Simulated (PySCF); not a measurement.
# CH₉BN₂: geometry, NMR shifts, spin-spin couplings, electronic excitations and core binding energies, part 2 of 2

PySCF 2.14.0. Atoms count from 0. The steps go on from the part before.

### 6 NMR shieldings: PBE/pcSseg-2

The job: settings as JSON, then the geometry in Å.

```
{"job": {"kind": "nmr", "xc": "PBE", "basis": "pcSseg-2", "pop": false}, "charge": 0, "multiplicity": 1}
C     -1.449236     0.500613    -1.334691
N     -0.407785    -0.350017    -0.824496
B     -0.279707    -1.712447    -1.023180
N      1.687071     0.998625     0.851927
H     -1.045089     1.311533    -1.966277
H     -2.025699     0.978613    -0.522543
H     -2.150616    -0.085208    -1.945687
H      0.295610     0.143288    -0.257153
H     -1.100935    -2.307420    -1.691501
H      0.661181    -2.291276    -0.520207
H      1.625975     0.621955     1.796860
H      2.597726     0.718201     0.490457
H      1.710947     2.012929     0.944410
```

Level: GIAO PBE/pcSseg-2 NMR shielding, non-relativistic, gas phase.

The log of the run:

```text
coarse grid: 9880 points
cycle   1  E = -177.6341258329  dE = -5.922e-02  |g| = 6.086e-01  |ddm| = 2.109e+00
cycle   2  E = -177.4719922815  dE =  1.621e-01  |g| = 1.032e+00  |ddm| = 1.136e+00
cycle   3  E = -177.7207741585  dE = -2.488e-01  |g| = 1.547e-01  |ddm| = 7.835e-01
cycle   4  E = -177.7264326136  dE = -5.658e-03  |g| = 5.449e-02  |ddm| = 1.236e-01
cycle   5  E = -177.7269985171  dE = -5.659e-04  |g| = 2.302e-02  |ddm| = 3.631e-02
cycle   6  E = -177.7271086343  dE = -1.101e-04  |g| = 4.434e-03  |ddm| = 1.593e-02
cycle   7  E = -177.7271134692  dE = -4.835e-06  |g| = 6.429e-04  |ddm| = 3.427e-03
final grid: 92752 points
cycle   8  E = -177.7358631235  dE = -1.186e-04  |g| = 1.327e-02  |ddm| = 4.523e-02
cycle   9  E = -177.7357669931  dE =  9.613e-05  |g| = 2.432e-02  |ddm| = 1.994e-02
cycle  10  E = -177.7358995298  dE = -1.325e-04  |g| = 3.573e-03  |ddm| = 1.379e-02
cycle  11  E = -177.7359025660  dE = -3.036e-06  |g| = 6.894e-04  |ddm| = 2.158e-03
cycle  12  E = -177.7359026460  dE = -7.998e-08  |g| = 2.612e-04  |ddm| = 5.234e-04
cycle  13  E = -177.7359026620  dE = -1.607e-08  |g| = 4.814e-05  |ddm| = 1.944e-04
cycle  14  E = -177.7359026624  dE = -4.121e-10  |g| = 1.952e-05  |ddm| = 3.946e-05
converged SCF energy = -177.7359026624

GIAO shielding tensors (ppm)
atom      isotropic    diamagn.    paramagn.     s11        s22        s33       span
  0 C      139.529     238.626     -99.097    117.717    120.645    180.224     62.507
  1 N      100.610     322.711    -222.101    -37.371    121.993    217.208    254.579
  2 B       58.820     195.076    -136.256     22.028     45.621    108.810     86.782
  3 N      251.568     301.789     -50.222    228.896    259.523    266.284     37.388
  4 H       28.217      28.359      -0.142     24.484     26.537     33.631      9.147
  5 H       28.211      29.192      -0.982     24.477     26.492     33.664      9.187
  6 H       28.116      28.111       0.005     25.484     27.272     31.593      6.108
  7 H       21.686      31.456      -9.770     12.049     18.369     34.641     22.592
  8 H       26.395      29.962      -3.567     24.323     26.792     28.069      3.746
  9 H       26.627      31.333      -4.707     24.753     26.388     28.739      3.986
 10 H       30.999      30.644       0.355     25.820     26.358     40.819     14.998
 11 H       30.938      29.904       1.034     25.643     26.391     40.781     15.138
 12 H       30.964      29.608       1.356     25.739     26.258     40.894     15.155
```

Run time: 39 s. Hardware: 1 thread, shared host.

In short: δ C0 39.9, N1 160.4, N3 9.5, B2 33.9, H7 9.49, H8 4.78 ppm.

### 7 Core-electron binding energies: SCAN, X2C

The job, as its differences from that of step 6:

```diff
@@ -1,2 +1,2 @@
-{"job": {"kind": "nmr", "xc": "PBE", "basis": "pcSseg-2", "pop": false}, "charge": 0, "multiplicity": 1}
+{"job": {"kind": "xps"}, "charge": 0, "multiplicity": 1}
 C     -1.449236     0.500613    -1.334691
```

Level: delta-SCF UKS SCAN, pcX-2 on the ionised atom, pcseg-1 elsewhere, spin-free X2C.

The log of the run:

```text
ground state, core basis on atom 0 (C), 132 functions
  cycle   1  E = -177.80446670  |g| = 5.19e-01
  cycle   2  E = -177.74961031  |g| = 7.09e-01
  cycle   3  E = -177.86698082  |g| = 1.06e-01
  cycle   4  E = -177.86974458  |g| = 4.13e-02
  cycle   5  E = -177.87011722  |g| = 1.29e-02
  cycle   6  E = -177.87015300  |g| = 3.24e-03
  cycle   7  E = -177.87015709  |g| = 4.76e-04
  E(ground) = -177.87999609 Eh
hole in C 1s of atom 0
  cycle   1  E = -166.61329355  |g| = 1.50e+00
  cycle   2  E = -165.73182530  |g| = 1.94e+00
  cycle   3  E = -167.09490850  |g| = 3.91e-01
  cycle   4  E = -167.13480101  |g| = 2.60e-01
  cycle   5  E = -167.16404921  |g| = 6.24e-02
  cycle   6  E = -167.16553158  |g| = 1.43e-02
  cycle   7  E = -167.16565114  |g| = 5.51e-03
  cycle   8  E = -167.16567565  |g| = 2.59e-03
  cycle   9  E = -167.16568011  |g| = 1.79e-03
  cycle  10  E = -167.16568264  |g| = 5.31e-04
  cycle  11  E = -167.16568275  |g| = 1.02e-04
  E(ion) = -167.17476483 Eh   <S^2> = 0.7707   hole on atom = 1.000   binding energy = 291.304 eV
ground state, core basis on atom 1 (N), 132 functions
  cycle   1  E = -177.88222405  |g| = 7.36e-02
  cycle   2  E = -177.88218115  |g| = 2.31e-02
  cycle   3  E = -177.88214883  |g| = 2.65e-02
  cycle   4  E = -177.88229539  |g| = 4.68e-03
  cycle   5  E = -177.88230164  |g| = 3.14e-04
  E(ground) = -177.89092877 Eh
hole in N 1s of atom 1
  cycle   1  E = -162.31880867  |g| = 1.87e+00
  cycle   2  E = -161.56207264  |g| = 2.15e+00
  cycle   3  E = -162.96037429  |g| = 4.30e-01
  cycle   4  E = -163.00626578  |g| = 2.19e-01
  cycle   5  E = -163.02660140  |g| = 5.94e-02
  cycle   6  E = -163.02806084  |g| = 7.20e-03
  cycle   7  E = -163.02808467  |g| = 2.81e-03
  cycle   8  E = -163.02808990  |g| = 8.43e-04
  cycle   9  E = -163.02809044  |g| = 3.31e-04
  E(ion) = -163.03550197 Eh   <S^2> = 0.7653   hole on atom = 1.000   binding energy = 404.237 eV
ground state, core basis on atom 2 (B), 132 functions
  cycle   1  E = -177.86330426  |g| = 4.81e-02
  cycle   2  E = -177.86326206  |g| = 2.36e-02
  cycle   3  E = -177.86331778  |g| = 1.92e-02
  cycle   4  E = -177.86340895  |g| = 6.30e-03
  cycle   5  E = -177.86341934  |g| = 5.28e-04
  cycle   6  E = -177.86341746  |g| = 1.56e-04
  E(ground) = -177.87460000 Eh
hole in B 1s of atom 2
  cycle   1  E = -170.30315950  |g| = 1.16e+00
  cycle   2  E = -168.16526098  |g| = 1.82e+00
  cycle   3  E = -170.42483191  |g| = 7.71e-01
  cycle   4  E = -170.66325028  |g| = 2.70e-01
  cycle   5  E = -170.67410059  |g| = 2.70e-01
  cycle   6  E = -170.70989511  |g| = 6.08e-02
  cycle   7  E = -170.71198205  |g| = 2.05e-02
  cycle   8  E = -170.71251110  |g| = 1.21e-02
  cycle   9  E = -170.71283551  |g| = 9.45e-03
  cycle  10  E = -170.71311003  |g| = 7.19e-03
  cycle  11  E = -170.71333587  |g| = 4.06e-03
  cycle  12  E = -170.71339135  |g| = 1.74e-03
  cycle  13  E = -170.71339862  |g| = 5.29e-04
  cycle  14  E = -170.71339925  |g| = 2.12e-04
  E(ion) = -170.72469260 Eh   <S^2> = 0.9332   hole on atom = 1.000   binding energy = 194.559 eV
ground state, core basis on atom 3 (N), 132 functions
  cycle   1  E = -177.88196507  |g| = 7.38e-02
  cycle   2  E = -177.88193223  |g| = 2.28e-02
  cycle   3  E = -177.88186341  |g| = 2.92e-02
  cycle   4  E = -177.88203638  |g| = 2.33e-03
  cycle   5  E = -177.88203785  |g| = 1.20e-03
  cycle   6  E = -177.88203764  |g| = 5.66e-05
  E(ground) = -177.89079984 Eh
hole in N 1s of atom 3
  cycle   1  E = -162.29023792  |g| = 1.84e+00
  cycle   2  E = -159.20861005  |g| = 2.47e+00
  cycle   3  E = -162.60798807  |g| = 8.47e-01
  cycle   4  E = -162.87486089  |g| = 4.18e-01
  cycle   5  E = -162.93827160  |g| = 2.05e-01
  cycle   6  E = -162.95895745  |g| = 3.73e-02
  cycle   7  E = -162.95969602  |g| = 8.71e-03
  cycle   8  E = -162.95974207  |g| = 2.13e-03
  cycle   9  E = -162.95974479  |g| = 1.13e-03
  cycle  10  E = -162.95974580  |g| = 4.39e-04
  E(ion) = -162.96788283 Eh   <S^2> = 0.7640   hole on atom = 1.000   binding energy = 406.073 eV
```

Wall time 28 s (1 thread, shared host).

Binding energies by hole, beside the orbital energy of the ground state; the difference holds orbital relaxation and, for a density functional, its self-interaction error:

```csv
hole,stands for,ΔSCF (eV),−ε (eV),⟨S²⟩
C1s on C0,C0,291.30,274.0,0.771
N1s on N1,N1,404.24,385.3,0.765
B1s on B2,B2,194.56 (doubtful),178.8,0.933
N1s on N3,N3,406.07,386.1,0.764
```

Doubtful: the ion did not converge, its hole moved, or its ⟨S²⟩ is well above 0.75.

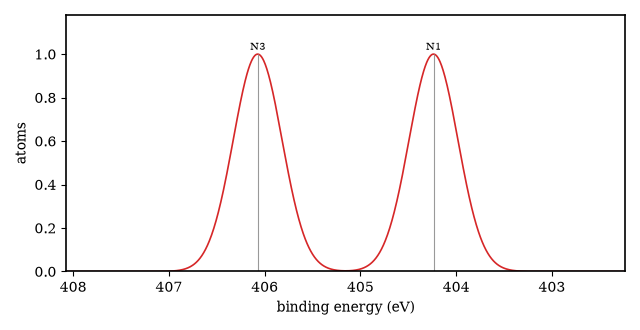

The N1s photoelectron lines, weighted by the number of atoms. Lines are broadened to a width of 0.60 eV (Gaussian).

### 8 Comparing the runs: NMR shifts

Shifts (ppm) of some atoms, chosen among heavy atoms and hydrogens apart, with basis size and wall time:

```csv
run,C0,H7,H11,H10,N1,N3,B2,functions,time
PBE0/pcSseg-1,38.0,9.18,0.43,0.37,149.8,11.8,35.0,113,8.6 s
PBE/pcSseg-2,39.9,9.49,0.24,0.18,160.4,9.5,33.9,270,39 s
```

### 9 Summary of results

What follows sums up all 2 parts.

| quantity | value |
| --- | --- |
| point group | C1 |
| rotational constants (main isotopes) | 9.04, 3.14, 2.39 GHz |
| ¹³C shifts against TMS (PBE0/pcSseg-1) | 38.0 ppm |
| ¹H shifts against TMS (PBE0/pcSseg-1) | 9.18, 4.68, 4.48, 3.01, 2.91, 2.90, 0.43, 0.37, 0.36 ppm |
| ¹⁵N shifts against NH3 (PBE0/pcSseg-1) | 149.8, 11.8 ppm |
| ¹¹B shifts against BF3·OEt2 (PBE0/pcSseg-1) | 35.0 ppm |
| largest coupling of the table (B3LYP/pcJ-1) | ¹J(C,H) C0–H6, 140.5 Hz |
| lowest singlet (CAM-B3LYP/def2-SVPD) | 6.93 eV (179 nm), f = 0.001 |
| brightest single state of those computed | state 4, 7.47 eV, f = 0.248 |
| lowest triplet | 5.49 eV |
| vertical ionisation energy (ΔSCF) | 9.54 eV |
| N1s binding energies, SCAN/pcX-2 | N3 406.07, N1 404.24 eV |
| C1s binding energies, SCAN/pcX-2 | C0 291.30 eV |
| range of the shift of N1 | 149.8 to 160.4 ppm |

The structure rearranged or came apart on optimisation; the results belong to the end geometry, not to the formula as drawn. Shifts at one fixed geometry are not the observed spectrum, which averages over the motion. At PBE0/pcSseg-1: The largest span, 249 ppm, is at N1, where the paramagnetic term is -208 ppm. The lowest singlet, at 6.93 eV, is HOMO→LUMO 0.83, HOMO→LUMO+2 0.13 and is weak; of the 10 states computed, the strongest absorption comes from state 4 at 7.47 eV. The lowest triplet lies 1.44 eV below the lowest singlet (triplets in Tamm-Dancoff, singlets in full TDDFT). At CAM-B3LYP/def2-SVPD, the highest states lie near or above the ionisation energy, where they hang on the basis. The N1s levels kept as sound span 1.84 eV, from N1 up to N3. In ppm, N1 moves most: its shift spreads over 10.6 ppm, from 149.8 (PBE0/pcSseg-1) to 160.4 (PBE/pcSseg-2).
